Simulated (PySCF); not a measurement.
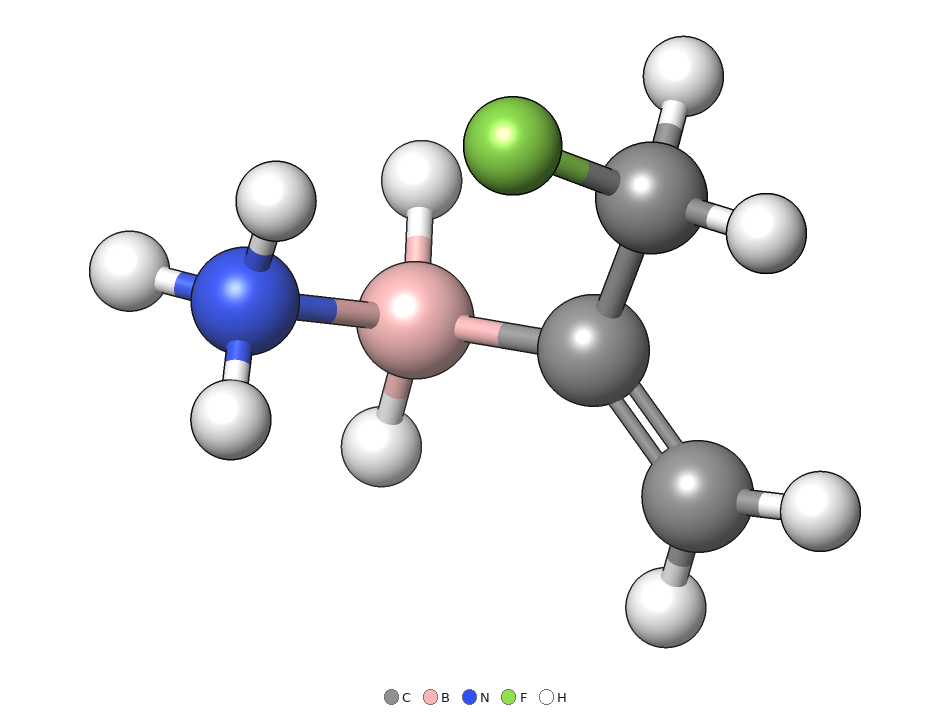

Multiple sticks mark multiple bonds (one Kekulé form).

Computed geometry: GFN2-xTB optimisation. No frequency run is at hand to confirm it as a minimum.

What does the picture show?

It has 15 atoms: 3 carbon, 9 hydrogen, 1 boron, 1 fluorine and 1 nitrogen (C₃H₉BFN). As SMILES it reads `C=C([BH2-][NH3+])CF`. It has no ring. Among its groups: alkene, C–F bond, B–H bond. The point group is C1. Coordination: 2 C trigonal planar; 1 B tetrahedral; 1 N tetrahedral; 1 C tetrahedral.

More results for the same structure follow; atom numbers are the same in all pictures, views and colours differ.

Shape

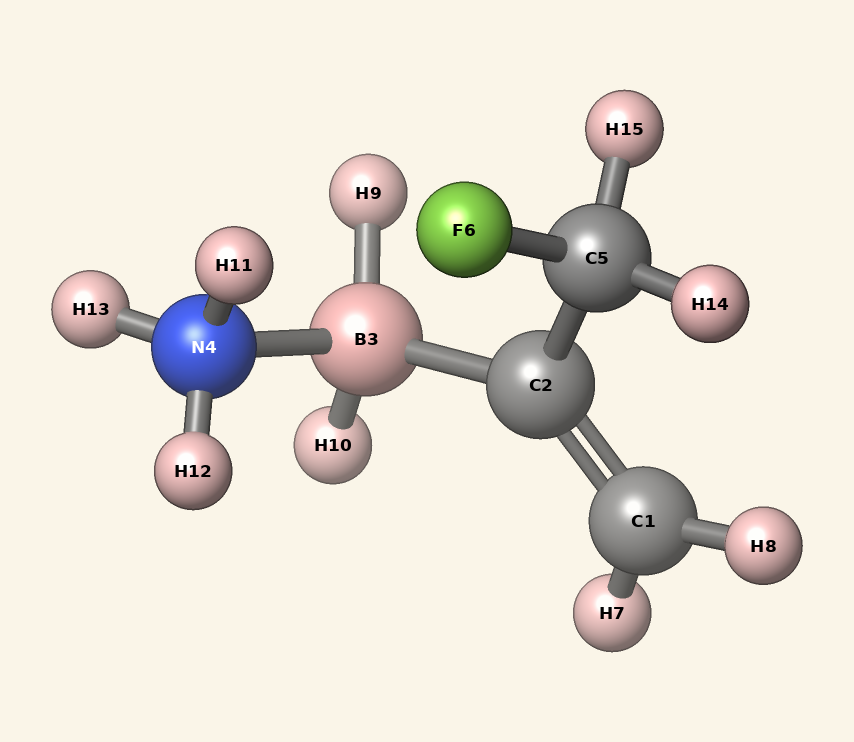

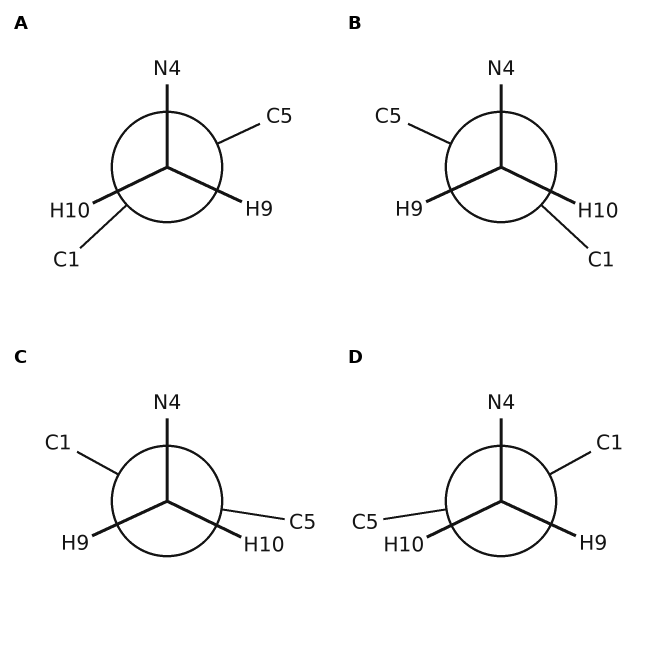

Distant atoms are faded towards the background colour. Bonds that would overlap in a projection are set slightly apart. No frequency run is at hand to confirm it as a minimum.

**Which Newman projection shows the view along B3–C2, with B3 in front?**

B. The torsion angle N4–B3–C2–C5 is −65°, synclinal (gauche).

Electronic properties

No frequency run is at hand to confirm it as a minimum. Level of theory: PBE0/def2-SVPD, gas phase (PySCF 2.14.0). Excitations: vertical, linear response.

**Give the HOMO–LUMO gap at this level.**

6.94 eV.

**Give the HOMO energy (Kohn–Sham orbital) at this level.**

−7.12 eV.

**What is the mean static polarisability?**

65.9 bohr³.

**What is the brightest of the 6 lowest singlets?**

7.06 eV.

Quadrupole coupling

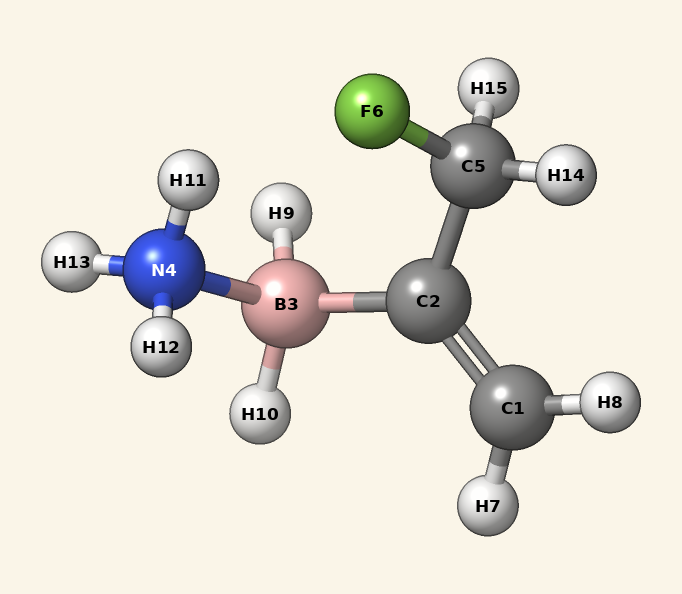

No frequency run is at hand to confirm it as a minimum. Electric field gradients from the ground-state density, PBE0/pcSseg-1 (PySCF 2.14.0), non-relativistic apart from any core potentials.

Give the largest field-gradient component, the quadrupole coupling constant and the asymmetry for 11B at B3 (Q = 40.59 mb), 14N at N4 (Q = 20.44 mb), 2H at H7 (Q = 2.86 mb), 2H at H8 (Q = 2.86 mb).

| atom | V_zz (a.u.) | e²qQ/h (MHz) | η |
| --- | --- | --- | --- |
| B3 | 0.254 | 2.42 | 0.22 |
| N4 | −0.468 | −2.25 | 0.22 |
| H7 | 0.339 | 0.228 | 0.04 |
| H8 | 0.328 | 0.220 | 0.06 |

NMR shielding

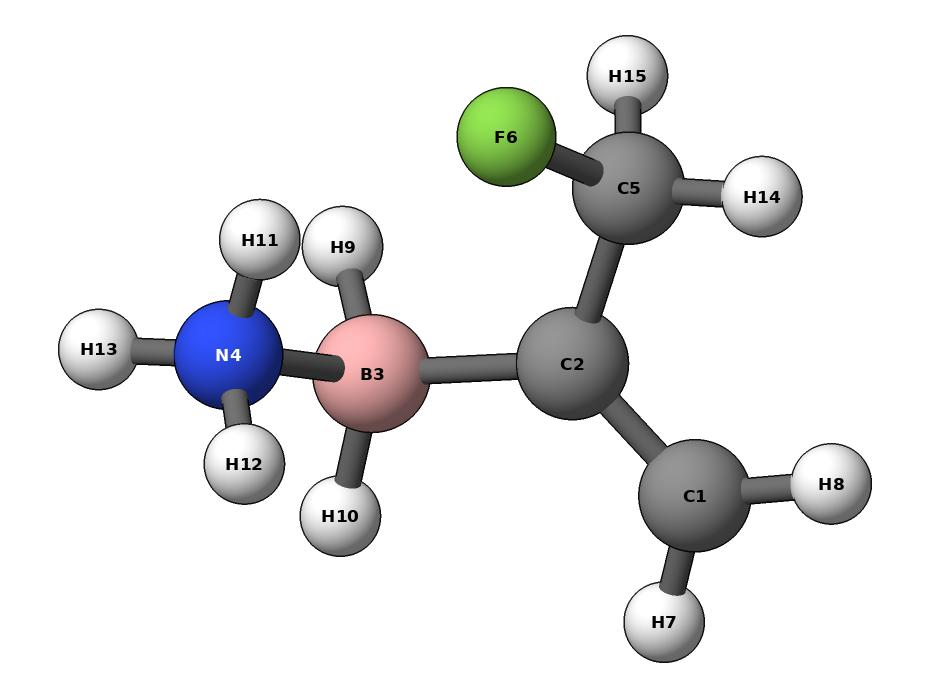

No frequency run is at hand to confirm it as a minimum. Properties computed with GIAO PBE0/pcSseg-1 NMR shielding, non-relativistic, gas phase (PySCF 2.14.0). Principal shieldings σ11 ≤ σ22 ≤ σ33, span Ω = σ33 − σ11, skew κ = 3(σiso − σ22)/Ω.

Give the shielding tensors of the F atoms.

| atom | σ11 | σ22 | σ33 | σiso | Ω | κ |
| --- | --- | --- | --- | --- | --- | --- |
| F6 | 373.0 | 394.9 | 466.4 | 411.5 | 93.4 | 0.53 |

Shieldings and span in ppm.

The geometry is semi-empirical. Around B such bond lengths and angles can be off by a tenth of an ångström or more and by several degrees, and values that hang on the shape move with them.

Wall times with 15 atoms in the input: PBE0/pcSseg-1 NMR shielding, 10 s; TDDFT PBE0/def2-SVPD, 16 s. They ran on one thread of Intel Xeon 6975P-C. Each time covers all that its run computed. The hosts were shared, so the times are rough.
